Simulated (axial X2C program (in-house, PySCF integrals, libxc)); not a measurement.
Relativistic diatomic calculation, with input and output: PtLi⁻

PtLi⁻, single determinant with Ω = 3. Computed at this level: PBE0, two-component X2C with atomic mean-field Coulomb and Gaunt terms, Pt dyall-acv3z, Li dyall-av3z (cores contracted) (axial X2C program (in-house, PySCF integrals, libxc)).

**Input file**
```
{"zs": [78, 3], "q": -1, "bas": ["dyall-acv3z", "dyall-av3z"], "levels": ["PBE0", "HF", "PW91"], "cc": true, "r0": 2.56, "thr": -2.0, "nmax": 90, "npts": 10, "nst": 2, "ntry": 6}
```

The line is the task of a batch: nuclear charges, charge, bases, the levels to run, a first guess of the distance and further settings. This report covers PBE0 with spin-orbit coupling. The log is that of the reference distance 2.419 Å.

The run was one of a batch that the task file lists, launched with:
```bash
python <driver script> task.json out
```

**The program's output**
```
two-component X2C + atomic mean field  PBE0
basis functions 238  fitting functions 1116  grid points 5081
iter        total energy     max residual
   1     -18424.920610175     3.17e-01
   2     -18424.921955888     4.42e-04
   3     -18424.921956706     2.94e-05
   4     -18424.921956673     6.21e-05
   5     -18424.921956758     4.09e-06
   6     -18424.921956759     1.60e-06
converged
one-electron -25359.31670997  Coulomb 7263.20354070  exact exchange -89.36867456  xc functional -273.73859487  nuclear repulsion 51.18952764  atomic mean-field constant -16.89104570
```

**The points of the curve**

| R (Å) | E (hartree) | dipole (D; origin at the first atom, positive when the second is positive) | highest filled (eV) | lowest empty (eV) |
| --- | --- | --- | --- | --- |
| 2.104 | −18424.913731 | −14.02 | 0.54 | 0.89 |
| 2.201 | −18424.918530 | −13.20 | 0.54 | 1.06 |
| 2.346 | −18424.921672 | −12.20 | 0.51 | 1.26 |
| 2.419 | −18424.921957 | −11.79 | 0.49 | 1.29 |
| 2.504 | −18424.921531 | −11.36 | 0.47 | 1.29 |

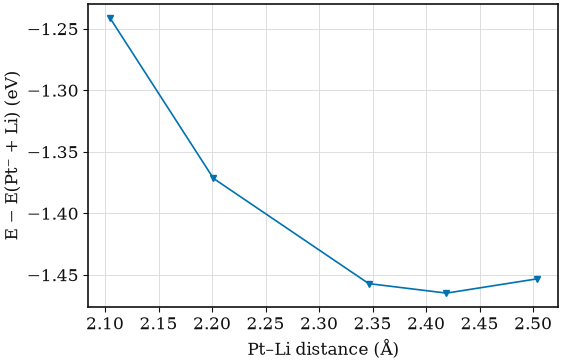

Fig. 1: Energy at 5 bond lengths, for one set of occupations held fixed; the line joins the points. A polynomial of degree 3 through 5 points gives rₑ = 2.414 Å, ωₑ = 358.7 cm⁻¹ and Bₑ = 0.4272 cm⁻¹. The minimum lies 1.46 eV below Pt⁻ + Li, each computed as one determinant at the same level.

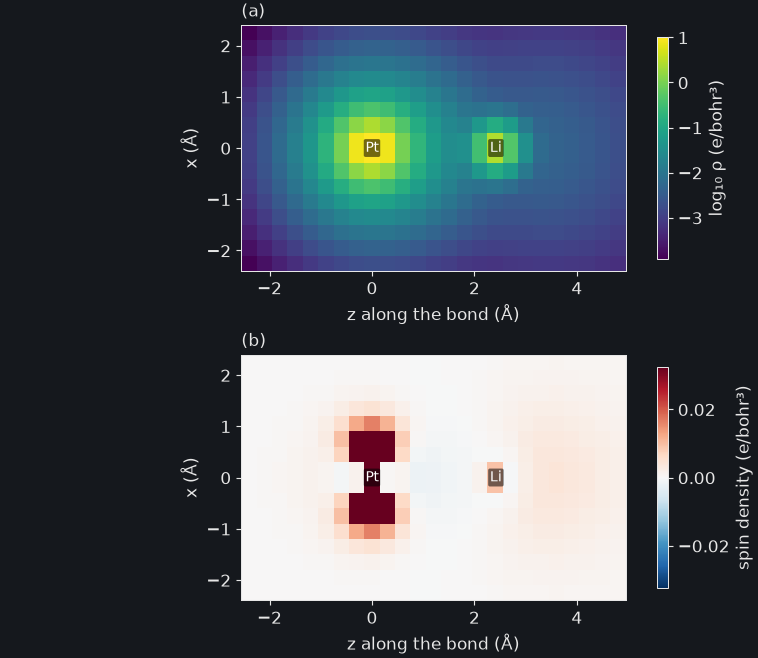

Fig. 2: (a) electron density on a logarithmic scale; (b) spin density, in a plane that holds the axis, at 2.42 Å, on points 0.3 Å apart (one half computed, the other mirrored); the structure near the nuclei is finer than these points.

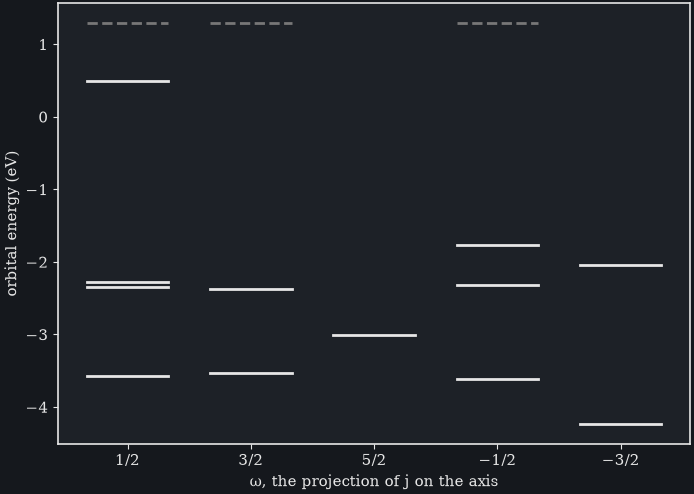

Fig. 3: Orbital energies near the frontier at 2.42 Å, filled (solid) and empty (dashed). The highest filled spinor (1/2; 40 % Li p, 38 % Li s) lies at 0.49 eV, the lowest empty one (1/2; 88 % Li p, 9 % Li s) at 1.29 eV. A filled level above zero is held only by the finite basis .

**Summary**

- outcome: converged; a filled level lies above zero
- bond length rₑ: 2.414 Å
- ωₑ: 358.7 cm⁻¹
- energy at the minimum: −18424.92196 hartree
- depth below the fragments: 1.46 eV
- hardware: 1 thread of Intel Xeon (Granite Rapids), 64 GiB of memory available, shared host
- wall time: 6.1 s

**Remarks**

The highest filled level (PBE0, up to 0.54 eV) lies above zero. That is common for anions, where the functional's self-interaction leaves the outer electrons unbound; only the finite basis holds them, so such levels depend on it. Limits: 5 of the 10 points asked for were kept.
